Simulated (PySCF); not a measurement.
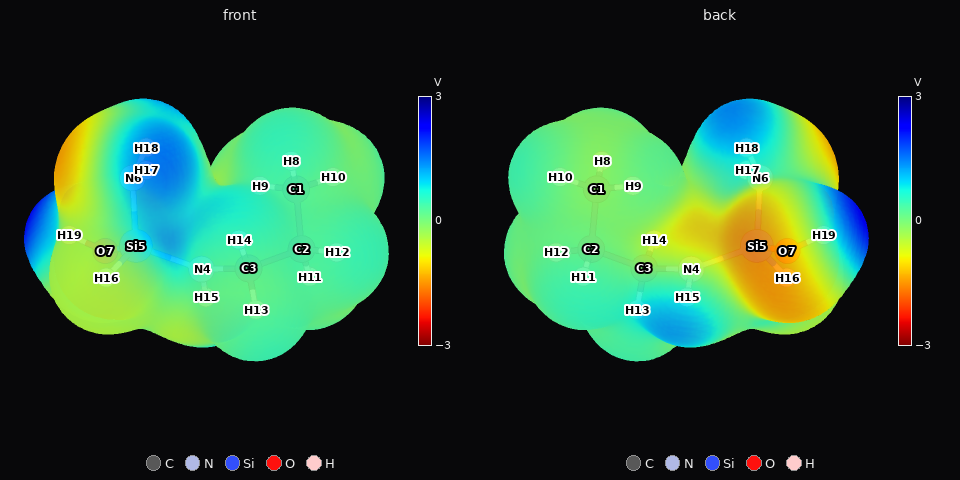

C₃H₁₂N₂OSi. The electrostatic potential painted on the density surface at 0.002 e/bohr³, seen from the front and from behind; the colour scale runs from red (negative) to blue (positive).

Geometry: GFN2-xTB.

Computed with PBE0/pcSseg-1, SCF density, gas phase, non-relativistic in PySCF 2.14.0.

```
atom    x (Å)    y (Å)    z (Å)
   C   2.0288   0.6419  -0.6257
   C   1.9698  -0.6515   0.1764
   C   0.6183  -0.8151   0.8802
   N  -0.4606  -0.9151  -0.0664
  Si  -1.9767  -0.1288   0.0704
   N  -1.8944   1.5865   0.2686
   O  -2.6508  -0.4911  -1.3682
   H   1.9493   1.5026   0.0356
   H   1.2046   0.6715  -1.3337
   H   2.9655   0.7123  -1.1740
   H   2.1228  -1.5018  -0.4922
   H   2.7641  -0.6644   0.9257
   H   0.6582  -1.6985   1.5357
   H   0.4304   0.0563   1.5116
   H  -0.4015  -1.7431  -0.6372
   H  -2.8230  -0.5662   1.1851
   H  -1.5961   1.9417   1.1611
   H  -1.4554   2.1234  -0.4637
   H  -3.4631  -0.0515  -1.5968
```

### Describe the electrostatic potential map.

The most negative region (about −1.5 V) lies over O7, the most positive (about +2.2 V) over H19. O7 is a likely acceptor of a hydrogen bond.

### What dipole moment does the calculation give?

Its dipole moment is 1.09 D.

The PBE0/pcSseg-1 NMR shielding run behind this (19 atoms in its input) took 47 s (wall time) on one thread of Arm Neoverse V2, with a peak memory of 0.84 GiB. The host was shared with other jobs.
